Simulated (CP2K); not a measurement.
# C3H6OSi (SMILES CC#C[SiH2]O): AM1

What is the vertical ionisation energy of C3H6OSi at AM1? 

The results are computed with CP2K 2026.2.

## 1. The system as given

The species is C3H6OSi (11 atoms), meant as a singlet with charge 0. SMILES: `CC#C[SiH2]O`. Geometry: relaxed at GFN2-xTB. This is one conformer, not always the lowest.

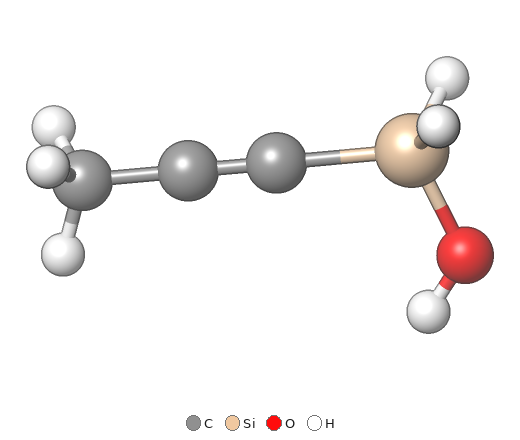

The structure, seen from a chosen angle (carbon grey, silicon light orange, oxygen red, hydrogen white).

## 2. A single-point energy at AM1

The input, run.inp:

```
&GLOBAL
  PROJECT run
  RUN_TYPE ENERGY
  PRINT_LEVEL MEDIUM
&END GLOBAL

&FORCE_EVAL
  METHOD Quickstep
  &DFT
    ! Quickstep
    &QS
      METHOD AM1
      EPS_DEFAULT 1.0E-10
      &SE
        &COULOMB
          CUTOFF [angstrom] 50
          RC_RANGE [angstrom] 0
        &END COULOMB
        &EXCHANGE
          CUTOFF [angstrom] 50
          RC_RANGE [angstrom] 0
        &END EXCHANGE
      &END SE
    &END QS
    ! isolated system
    &POISSON
      PERIODIC NONE
      POISSON_SOLVER ANALYTIC
    &END POISSON
    &SCF
      SCF_GUESS ATOMIC
      EPS_SCF 1.0E-06
      MAX_SCF 30
      &OT
        MINIMIZER DIIS
        PRECONDITIONER FULL_ALL
      &END OT
      &OUTER_SCF
        EPS_SCF 1.0E-06
        MAX_SCF 8
      &END OUTER_SCF
    &END SCF
    ! extra output
    &PRINT
      &MOMENTS
        PERIODIC F
        REFERENCE COM
        MAX_MOMENT 1
      &END MOMENTS
      &MO_CUBES
        NLUMO 3
        NHOMO -1
        WRITE_CUBE F
      &END MO_CUBES
      &HIRSHFELD OFF
      &END HIRSHFELD
    &END PRINT
  &END DFT
  &SUBSYS
    ! box in angstrom
    &CELL
      ABC 18.9 21.5 21.2
      PERIODIC NONE
    &END CELL
    &COORD
      C     -0.349030    -1.839150     1.605000
      C     -0.072050    -0.697980     0.760040
      C      0.154920     0.252570     0.055640
      Si     0.516000     1.710300    -1.023870
      O     -0.171690     1.505360    -2.489990
      H      0.582400    -2.336030     1.876310
      H     -0.988090    -2.548760     1.078870
      H     -0.855050    -1.515360     2.514540
      H     -0.072760     2.912830    -0.434590
      H      1.957970     1.813040    -1.245850
      H     -0.702630     0.743180    -2.696090
    &END COORD
    &TOPOLOGY
      &CENTER_COORDINATES
      &END CENTER_COORDINATES
    &END TOPOLOGY
  &END SUBSYS
&END FORCE_EVAL
```

Launch:

```console
$ OMP_NUM_THREADS=1 cp2k.psmp -i run.inp -o run.out
```

Log:

```text
CP2K| version string:                                       CP2K version 2026.2
[...]
 GLOBAL| Method name                                                        CP2K
[...]
 GLOBAL| Run type                                                         ENERGY
[...]
                             - Atoms:                                         11
[...]
                             - Spherical basis functions:                     26
[...]
 Number of electrons:                                                         28
[...]
     1 OT DIIS     0.15E+00    0.0     0.34517481       -26.0706559920 -2.61E+01
[...]
     9 OT DIIS     0.15E+00    0.0     0.00000033       -31.9854902391 -1.58E-10
  *** SCF run converged in     9 steps ***
  Core-core repulsion energy [eV]:                           1751.82716129356118
  Core Hamiltonian energy [eV]:                             -1378.77875299036441
  Two-electron integral energy [eV]:                        -2486.83572207943644
  Electronic energy [eV]:                                   -2622.19661403008240
  Total energy [eV]:                                         -870.36945273652145
  Atomic reference energy [eV]:                               868.99777520532405
  Heat of formation [kcal/mol]:                               -31.63163782428648
[...]
 SE_DIPOLE| Moment [Debye]          0.50011286       1.74390317      -1.24680682
 SE_DIPOLE| Derivative [a.u.]       0.00000000       0.00000000       0.00000000
 *** WARNING in qs_scf_post_se.F:140 :: Printing of MO cube files not ***
 *** implemented for Semi-Empirical method.                           ***
 ENERGY| Total FORCE_EVAL ( QS ) energy [hartree]            -31.985490239108699
[...]
```

It took 0.89 s on 1 thread of Arm Neoverse N1, shared host; peak memory 0.14 GiB.

## 3. The doublet cation, same level

The input, calc.inp:

```
&FORCE_EVAL
  METHOD QS
  &DFT
    CHARGE 1
    MULTIPLICITY 2
    LSD T
    &QS
      METHOD AM1
      EPS_DEFAULT 1.0E-10
      &SE
        &COULOMB
          CUTOFF [angstrom] 50
          RC_RANGE [angstrom] 0
        &END COULOMB
        &EXCHANGE
          CUTOFF [angstrom] 50
          RC_RANGE [angstrom] 0
        &END EXCHANGE
      &END SE
    &END QS
    ! cluster boundary conditions
    &POISSON
      PERIODIC NONE
      POISSON_SOLVER ANALYTIC
    &END POISSON
    ! SCF settings
    &SCF
      SCF_GUESS ATOMIC
      EPS_SCF 1.0E-06
      MAX_SCF 80
      ADDED_MOS 2
      &DIAGONALIZATION
        ALGORITHM STANDARD
      &END DIAGONALIZATION
      &MIXING
        METHOD DIRECT_P_MIXING
        ALPHA 0.4
      &END MIXING
    &END SCF
    &PRINT
      &MOMENTS
        PERIODIC F
        REFERENCE COM
        MAX_MOMENT 1
      &END MOMENTS
      &MO ON
        ENERGIES T
        OCCUPATION_NUMBERS T
        NDIGITS 6
        &EACH
          QS_SCF 0
        &END EACH
        ADD_LAST NUMERIC
      &END MO
      &HIRSHFELD OFF
      &END HIRSHFELD
    &END PRINT
  &END DFT
  &SUBSYS
    &CELL
      ABC [angstrom] 18.9 21.5 21.2
      PERIODIC NONE
    &END CELL
    &COORD
      C     -0.349030    -1.839150     1.605000
      C     -0.072050    -0.697980     0.760040
      C      0.154920     0.252570     0.055640
      Si     0.516000     1.710300    -1.023870
      O     -0.171690     1.505360    -2.489990
      H      0.582400    -2.336030     1.876310
      H     -0.988090    -2.548760     1.078870
      H     -0.855050    -1.515360     2.514540
      H     -0.072760     2.912830    -0.434590
      H      1.957970     1.813040    -1.245850
      H     -0.702630     0.743180    -2.696090
    &END COORD
    &TOPOLOGY
      &CENTER_COORDINATES
      &END CENTER_COORDINATES
    &END TOPOLOGY
  &END SUBSYS
&END FORCE_EVAL
&GLOBAL
  PROJECT calc
  RUN_TYPE ENERGY
  PRINT_LEVEL MEDIUM
&END GLOBAL
```

Launch:

```console
$ OMP_NUM_THREADS=1 cp2k.psmp -i calc.inp > calc.out 2>&1
```

Log:

```text
CP2K| version string:                                       CP2K version 2026.2
[...]
 GLOBAL| Method name                                                        CP2K
[...]
 GLOBAL| Run type                                                         ENERGY
[...]
                             - Atoms:                                         11
[...]
                             - Spherical basis functions:                     26
[...]
 Number of electrons:                                                         14
[...]
     1 P_Mix/Diag. 0.40E+00    0.0     0.43281799       -24.1393315602 -2.41E+01
[...]
    69 DIIS/Diag.  0.35E-06    0.0     0.00000100       -31.6101213884 -5.53E-12
  *** SCF run converged in    69 steps ***
  Core-core repulsion energy [eV]:                           1751.82716129356118
  Core Hamiltonian energy [eV]:                             -1352.95950202469453
  Two-electron integral energy [eV]:                        -2518.04561224075314
  Electronic energy [eV]:                                   -2611.98230814507133
  Total energy [eV]:                                         -860.15514685150993
  Atomic reference energy [eV]:                               868.99777520532405
  Heat of formation [kcal/mol]:                               203.91587026905293
[...]
 SE_DIPOLE| Moment [Debye]          0.00540594       2.48992961      -3.53624363
 SE_DIPOLE| Derivative [a.u.]       0.00000000       0.00000000       0.00000000
 ENERGY| Total FORCE_EVAL ( QS ) energy [hartree]            -31.610121388378587
[...]
```

Run time: 0.66 s. Hardware: 1 thread of Arm Neoverse N1, shared host; peak memory 0.14 GiB.

## 4. Summary of results

Level: AM1.

```
                                          quantity           value
                     singlet C3H6OSi: total energy    -31.98549 Eh
                    singlet C3H6OSi: dipole moment          2.20 D
                singlet C3H6OSi: heat of formation  -31.6 kcal/mol
                      doublet cation: total energy    -31.61012 Eh
doublet cation: HOMO energy (highest over α and β)       -15.25 eV
 doublet cation: LUMO energy (lowest over α and β)        -9.92 eV
                 doublet cation: heat of formation  203.9 kcal/mol
vertical ionisation energy (to the doublet cation)       10.214 eV
```

**Reading.** Removing an electron at fixed nuclei costs 10.21 eV (236 kcal/mol).
